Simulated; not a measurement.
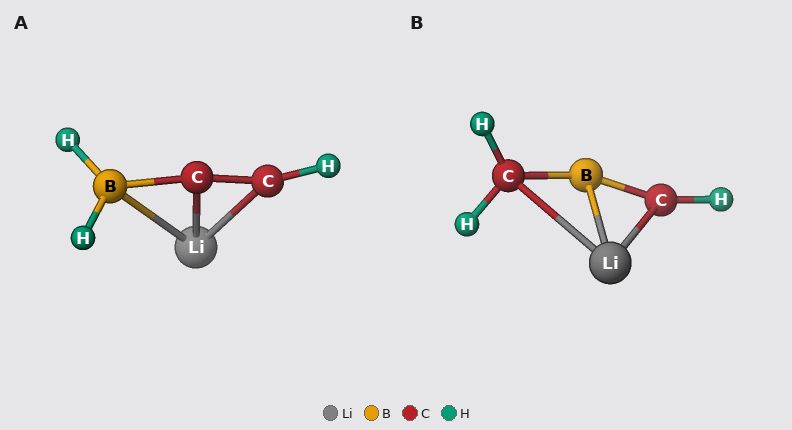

2 stationary structures of one formula. State: neutral, doublet. Geometries: PBE0-D4/def2-TZVP. Electronic energies: r2SCAN-D4/def2-TZVPP, without zero-point energy. No frequency run is at hand to confirm each as a minimum. Each is one conformer, not always the lowest.

> Which structure is the most stable?

A is lowest (Cs); B lies 42.3 kJ/mol above it (C1).

Timing: of two timed runs behind this (r2SCAN-D4/def2-TZVPP), the shorter needed 4.1 s of wall time and the longer 4.2 s, on 2 threads of Intel Xeon Platinum 8223CL. Shared hosts; development build.
